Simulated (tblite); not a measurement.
**Geometry relaxation, with input and output: C₄H₁₁FOSi₂**

The run: geometry relaxation of C₄H₁₁FOSi₂. Method and program: GFN2-xTB geometry optimisation, gas phase (tblite 0.8.0).

It belongs to a series of runs on one base structure; here: H on Si replaced by OH.

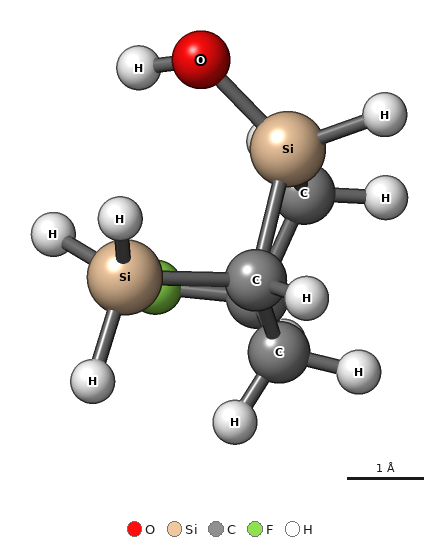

The structure as given in the input (ball-and-stick view, seen at a tilt). Bond lengths as drawn: C–C 1.52 to 1.56 Å, C–F 1.37 Å, C–H 1.08 to 1.11 Å, C–Si 1.86 to 1.92 Å, H–O 0.97 Å, H–Si 1.47 to 1.48 Å and O–Si 1.66 Å.

**Results in brief**

```json
{"quantity": "outcome", "value": "converged"}
{"quantity": "total energy", "value": "−720.5746 eV"}
{"quantity": "hardware", "value": "1 CPU thread, shared host"}
{"quantity": "peak memory", "value": "0.18 GiB"}
```

**Input**
```
{"job": {"kind": "relax", "xc": "GFN2-xTB", "basis": "xTB"}, "charge": 0, "multiplicity": 1}
O      0.266600     2.499700     0.537900
Si    -0.549800     1.353000    -0.344900
C     -1.703900     0.277000     0.751700
C     -1.017000    -1.074700     0.818900
F     -0.054100    -1.022800     1.795000
C     -0.356700    -1.388300    -0.527800
C      0.447100    -0.139100    -1.010700
Si     2.205200     0.037000    -0.433400
H      0.644100     2.232900     1.394200
H     -1.328900     1.978500    -1.419000
H     -1.851000     0.727100     1.734400
H     -2.681900     0.191800     0.241200
H     -1.722100    -1.868700     1.129800
H      0.295300    -2.273100    -0.454500
H     -1.143100    -1.604700    -1.254500
H      0.427600    -0.120500    -2.090300
H      2.879100     1.139600    -1.157700
H      2.294000     0.277900     1.023700
H      2.939600    -1.213400    -0.741300
```

The first line tells a small driver script what to run in tblite; the rest is the geometry in Å.

Launched with:
```bash
OMP_NUM_THREADS=1 python <driver script> task.json out
```

**Output**
```
step      E/eV     max force
  0    -720.36200    1.357
  1    -720.44003    0.565
  2    -720.46580    0.369
  3    -720.47942    0.346
  4    -720.49668    0.366
  5    -720.51153    0.377
  6    -720.52513    0.289
  7    -720.53515    0.222
  8    -720.54263    0.176
  9    -720.54701    0.123
 10    -720.54965    0.112
 11    -720.55189    0.112
 12    -720.55429    0.109
 13    -720.55683    0.125
 14    -720.55903    0.104
 15    -720.56060    0.088
 16    -720.56173    0.085
 17    -720.56271    0.071
 18    -720.56362    0.069
 19    -720.56448    0.075
 20    -720.56541    0.078
 21    -720.56657    0.076
 22    -720.56792    0.076
 23    -720.56916    0.077
 24    -720.57012    0.079
 25    -720.57091    0.071
 26    -720.57165    0.079
 27    -720.57225    0.054
 28    -720.57262    0.044
 29    -720.57287    0.039
 30    -720.57311    0.038
 31    -720.57336    0.038
 32    -720.57357    0.037
 33    -720.57374    0.032
 34    -720.57387    0.027
 35    -720.57397    0.025
 36    -720.57404    0.023
 37    -720.57409    0.017
 38    -720.57413    0.016
 39    -720.57417    0.011
 40    -720.57420    0.015
 41    -720.57422    0.015
 42    -720.57426    0.018
 43    -720.57429    0.015
 44    -720.57432    0.012
 45    -720.57434    0.013
 46    -720.57437    0.016
 47    -720.57440    0.019
 48    -720.57443    0.013
 49    -720.57446    0.013
 50    -720.57449    0.013
 51    -720.57453    0.021
 52    -720.57456    0.019
 53    -720.57459    0.010
```

**Trajectory as extended XYZ (Å, eV, eV/Å), 6 of the 54 frames kept, from step=0 to step=53**
```
19
Properties=species:S:1:pos:R:3:forces:R:3 step=0 energy=-720.36200
O     0.2666    2.4997    0.5379   -0.2680  -0.8210  -0.0380
Si   -0.5498    1.3530   -0.3449   -0.0370   0.2940   0.4290
C    -1.7039    0.2770    0.7517   -0.1890   0.6450  -0.6930
C    -1.0170   -1.0747    0.8189   -0.5250  -0.2220  -0.3040
F    -0.0541   -1.0228    1.7950    0.3550  -0.0300   0.3120
C    -0.3567   -1.3883   -0.5278    0.5320   0.3630  -0.0910
C     0.4471   -0.1391   -1.0107   -1.1600  -0.0340   0.3330
Si    2.2052    0.0370   -0.4334    1.2730  -0.3120   0.3510
H     0.6441    2.2329    1.3942   -0.2860   0.2020  -0.6960
H    -1.3289    1.9785   -1.4190    0.2040   0.2550   0.2080
H    -1.8510    0.7271    1.7344   -0.1260  -0.3530  -0.0400
H    -2.6819    0.1918    0.2412    0.4440  -0.1350   0.4990
H    -1.7221   -1.8687    1.1298    0.2340   0.0400  -0.0690
H     0.2953   -2.2731   -0.4545   -0.2160   0.2590   0.0920
H    -1.1431   -1.6047   -1.2545    0.0010  -0.0030   0.1100
H     0.4276   -0.1205   -2.0903    0.0700  -0.1000  -0.3440
H     2.8791    1.1396   -1.1577   -0.2180  -0.1710   0.1450
H     2.2940    0.2779    1.0237    0.0240  -0.0470  -0.2640
H     2.9396   -1.2134   -0.7413   -0.1110   0.1720   0.0580
19
Properties=species:S:1:pos:R:3:forces:R:3 step=11 energy=-720.55189
O     0.2151    2.4874    0.4778   -0.0500   0.0110  -0.0010
Si   -0.6033    1.3628   -0.3630   -0.0190  -0.0430  -0.0170
C    -1.7303    0.2826    0.7394    0.0300  -0.0650  -0.0180
C    -1.0169   -1.0633    0.8094    0.0140  -0.0070  -0.0120
F    -0.0420   -1.0044    1.8027   -0.0640   0.0240  -0.0360
C    -0.3392   -1.3575   -0.5241    0.0120   0.0480  -0.0040
C     0.4298   -0.1157   -1.0025    0.0470   0.0510   0.0280
Si    2.2478   -0.0217   -0.4166   -0.1030   0.0410  -0.0130
H     0.6233    2.2487    1.3075    0.0480   0.0330  -0.0150
H    -1.2892    2.1479   -1.3812    0.0020   0.0120   0.0490
H    -1.8836    0.6575    1.7521   -0.0050   0.0270  -0.0920
H    -2.7122    0.1327    0.2949    0.0230  -0.0030   0.0250
H    -1.6869   -1.8817    1.1065    0.0490   0.0090   0.0520
H     0.3082   -2.2315   -0.4196   -0.0340   0.0200  -0.0440
H    -1.1351   -1.5907   -1.2361    0.0430  -0.0730   0.0050
H     0.4601   -0.1337   -2.0963   -0.0200   0.0160   0.0800
H     2.8475    1.1073   -1.1337    0.0420  -0.0250  -0.0130
H     2.3405    0.2457    1.0187    0.0330  -0.0710   0.0280
H     2.9566   -1.2631   -0.7433   -0.0480  -0.0050  -0.0010
19
Properties=species:S:1:pos:R:3:forces:R:3 step=21 energy=-720.56657
O     0.1684    2.5029    0.4831    0.0180   0.0490   0.0100
Si   -0.6258    1.3662   -0.3625    0.0410   0.0110   0.0220
C    -1.7464    0.2688    0.7216    0.0170  -0.0640   0.0340
C    -1.0112   -1.0633    0.8103    0.0190  -0.0500  -0.0520
F    -0.0345   -0.9739    1.7989   -0.0370   0.0400  -0.0290
C    -0.3308   -1.3552   -0.5232    0.0490   0.0370  -0.0220
C     0.4264   -0.0994   -0.9916   -0.0160  -0.0080   0.0010
Si    2.2436   -0.0251   -0.4036   -0.0650  -0.0270  -0.0280
H     0.6656    2.2834    1.2680    0.0080  -0.0150  -0.0150
H    -1.3027    2.1874   -1.3530   -0.0370  -0.0150  -0.0290
H    -1.8950    0.6629    1.7245   -0.0670   0.0070   0.0250
H    -2.7288    0.1027    0.2850    0.0350  -0.0040   0.0050
H    -1.6590   -1.8922    1.1259    0.0050   0.0170   0.0110
H     0.3326   -2.2184   -0.4243   -0.0350   0.0290   0.0160
H    -1.1170   -1.6128   -1.2396    0.0450   0.0220   0.0450
H     0.4544   -0.1085   -2.0838    0.0210   0.0010   0.0170
H     2.8752    1.0831   -1.1275    0.0120  -0.0100   0.0390
H     2.3706    0.1866    1.0404   -0.0070  -0.0010  -0.0370
H     2.9045   -1.2859   -0.7560   -0.0070  -0.0170  -0.0120
19
Properties=species:S:1:pos:R:3:forces:R:3 step=32 energy=-720.57357
O     0.1524    2.5270    0.4884    0.0150  -0.0040  -0.0050
Si   -0.6358    1.3776   -0.3460    0.0110  -0.0070  -0.0010
C    -1.7571    0.2623    0.7221   -0.0010  -0.0180  -0.0040
C    -1.0013   -1.0557    0.8128    0.0040  -0.0220  -0.0010
F    -0.0252   -0.9388    1.7979    0.0120   0.0110   0.0010
C    -0.3198   -1.3407   -0.5201    0.0090   0.0040   0.0000
C     0.4233   -0.0782   -0.9866    0.0140  -0.0120   0.0010
Si    2.2402   -0.0443   -0.4075    0.0260   0.0010   0.0100
H     0.7055    2.3001    1.2330   -0.0020   0.0030   0.0010
H    -1.3375    2.1711   -1.3436   -0.0120   0.0100  -0.0090
H    -1.9495    0.6439    1.7232   -0.0120   0.0010  -0.0060
H    -2.7208    0.0791    0.2531   -0.0050  -0.0010  -0.0030
H    -1.6306   -1.8940    1.1373   -0.0230  -0.0070   0.0070
H     0.3505   -2.1969   -0.4153   -0.0070   0.0090   0.0000
H    -1.0994   -1.6109   -1.2368   -0.0060   0.0190   0.0240
H     0.4513   -0.0814   -2.0783   -0.0110   0.0090  -0.0050
H     2.9095    1.0647   -1.0952   -0.0010  -0.0190   0.0030
H     2.3732    0.1460    1.0382   -0.0040  -0.0130  -0.0140
H     2.8611   -1.3215   -0.7839   -0.0060   0.0370   0.0010
19
Properties=species:S:1:pos:R:3:forces:R:3 step=42 energy=-720.57426
O     0.1592    2.5269    0.4828   -0.0030  -0.0030   0.0050
Si   -0.6364    1.3775   -0.3446   -0.0040   0.0000  -0.0030
C    -1.7598    0.2592    0.7199    0.0000   0.0050   0.0030
C    -0.9992   -1.0558    0.8161   -0.0060   0.0040   0.0080
F    -0.0241   -0.9329    1.8015    0.0000   0.0060  -0.0030
C    -0.3187   -1.3386   -0.5171   -0.0030   0.0020   0.0010
C     0.4241   -0.0770   -0.9846    0.0160   0.0070  -0.0020
Si    2.2420   -0.0439   -0.4077    0.0110   0.0000   0.0000
H     0.7081    2.3016    1.2309    0.0000   0.0010   0.0000
H    -1.3436    2.1698   -1.3407    0.0010   0.0030   0.0020
H    -1.9622    0.6409    1.7188   -0.0040   0.0040   0.0000
H    -2.7199    0.0718    0.2445    0.0060  -0.0010  -0.0040
H    -1.6283   -1.8942    1.1417   -0.0030  -0.0070   0.0060
H     0.3498   -2.1958   -0.4169   -0.0030  -0.0060  -0.0030
H    -1.1036   -1.6020   -1.2297   -0.0040  -0.0080  -0.0040
H     0.4483   -0.0778   -2.0765   -0.0010  -0.0050  -0.0040
H     2.9181    1.0614   -1.0929   -0.0080   0.0030   0.0050
H     2.3725    0.1344    1.0388    0.0010  -0.0020  -0.0030
H     2.8639   -1.3164   -0.7920    0.0020   0.0010  -0.0050
19
Properties=species:S:1:pos:R:3:forces:R:3 step=53 energy=-720.57459
O     0.1573    2.5249    0.4869    0.0060  -0.0010   0.0010
Si   -0.6345    1.3760   -0.3445    0.0020   0.0040  -0.0050
C    -1.7621    0.2591    0.7161   -0.0020   0.0050  -0.0010
C    -0.9984   -1.0533    0.8202   -0.0050   0.0040   0.0020
F    -0.0214   -0.9215    1.8026   -0.0020   0.0040  -0.0040
C    -0.3207   -1.3401   -0.5142    0.0000   0.0050   0.0030
C     0.4258   -0.0805   -0.9835    0.0020   0.0090  -0.0010
Si    2.2454   -0.0464   -0.4102   -0.0060   0.0030   0.0010
H     0.7091    2.3005    1.2331   -0.0010  -0.0040   0.0030
H    -1.3430    2.1730   -1.3360    0.0070  -0.0030  -0.0060
H    -1.9757    0.6450    1.7110    0.0060  -0.0050   0.0040
H    -2.7170    0.0681    0.2319    0.0000  -0.0080  -0.0020
H    -1.6241   -1.8916    1.1527   -0.0020  -0.0050  -0.0010
H     0.3441   -2.2007   -0.4170    0.0000   0.0020   0.0040
H    -1.1087   -1.5993   -1.2252    0.0030  -0.0080   0.0020
H     0.4495   -0.0838   -2.0755   -0.0050   0.0000   0.0010
H     2.9126    1.0710   -1.0844   -0.0040   0.0020  -0.0010
H     2.3781    0.1202    1.0371    0.0020  -0.0050   0.0050
H     2.8740   -1.3112   -0.8086   -0.0010   0.0000  -0.0050
```

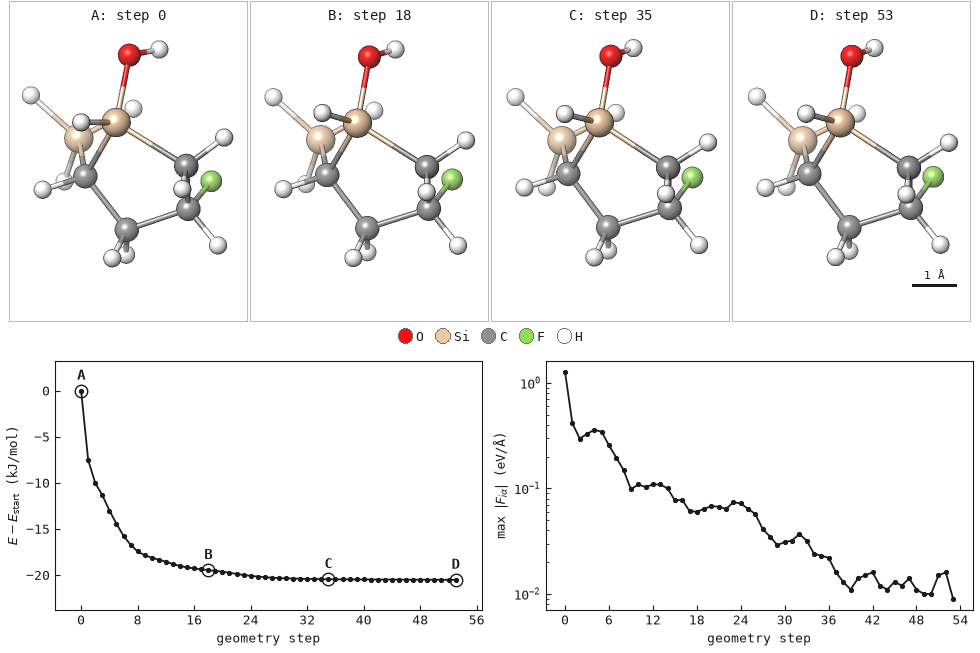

Frames of the relaxation (ball-and-stick view, seen at a tilt) above the curves, on which the letters mark them (steps are counted from 0).

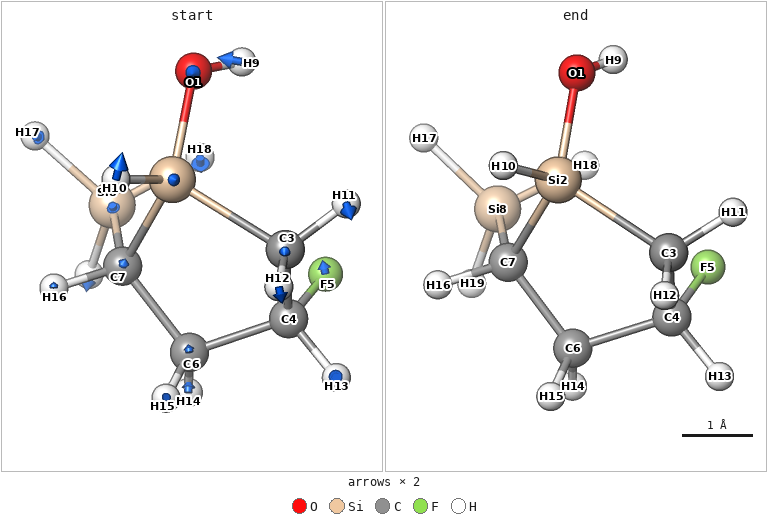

Before (left) and after (right) the relaxation, at one scale (ball-and-stick view, seen at a tilt). The blue arrows give the displacements, magnified 2 times. The largest move after the best rigid fit is that of H10, 0.21 Å. Largest moves by element: H 0.21 Å, O 0.12 Å, F 0.11 Å, Si 0.10 Å, C 0.07 Å. Distances before and after: C7–Si8 1.859 → 1.908 Å, O1–Si2 1.662 → 1.624 Å, C6–C7 1.562 → 1.538 Å, C4–F5 1.372 → 1.392 Å. Among the angles that change: O1–Si2–H10 110.8° → 101.5°, C7–Si2–H10 110.8° → 117.3°, Si2–C7–Si8 108.1° → 114.5°. After 53 geometry steps the energy has fallen by 20.5 kJ/mol. Largest force component: 1.3 eV/Å at the start, 0.009 eV/Å at the end. (Atoms are counted from 1 in the order of the input.)

Run time: the GFN2-xTB geometry optimisation behind this (19 atoms in its input) took 0.44 s of wall time on one thread of Arm Neoverse V1. The machine was shared, so the time is rough.
